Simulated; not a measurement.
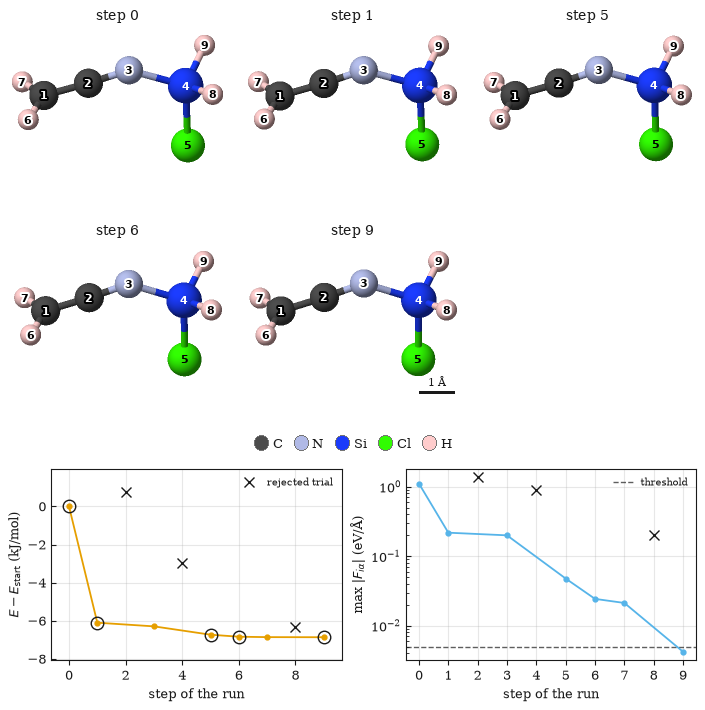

Frames of a relaxation of C2H4ClNSi, marked on the history of the run. A ball-and-stick model, seen at a tilt.

The start comes from PBE-D4/def2-SVP.

Level of theory: RKS PBE0-D4/def2-TZVP. (force threshold 0.005 eV/Å; at most 150 steps)

### What happens along the run?

The atom that moves furthest after the best rigid fit is Cl5 (0.14 Å). By element the largest moves are Cl 0.14 Å, H 0.09 Å, C 0.06 Å, N 0.06 Å, Si 0.05 Å. Some distances before and after: Si4–Cl5 2.084 → 2.052 Å, N3–Si4 1.745 → 1.720 Å, Si4–H8 1.495 → 1.476 Å, C1–H6 1.099 → 1.081 Å. Among the angles between lasting bonds that change: C2–N3–Si4 140.5° → 136.5°. The energy falls by 6.86 kJ/mol in 6 accepted moves (9 points after the start). The largest force component goes from 1.1 to 0.0042 eV/Å. The line search rejected the trial steps at points 2, 4, 8 of the run, counted from 0. Cost: 26 s on 4 threads of Intel Xeon Platinum 8488C, with other jobs on the host. From step 0 to 1: Cl5 moves most (0.04 Å), energy −6.10 kJ/mol. From step 1 to 5: Cl5 moves most (0.04 Å), energy −0.63 kJ/mol. From step 5 to 6: Cl5 moves most (0.04 Å), energy −0.11 kJ/mol. From step 6 to 9: Cl5 moves most (0.04 Å), energy −0.03 kJ/mol.
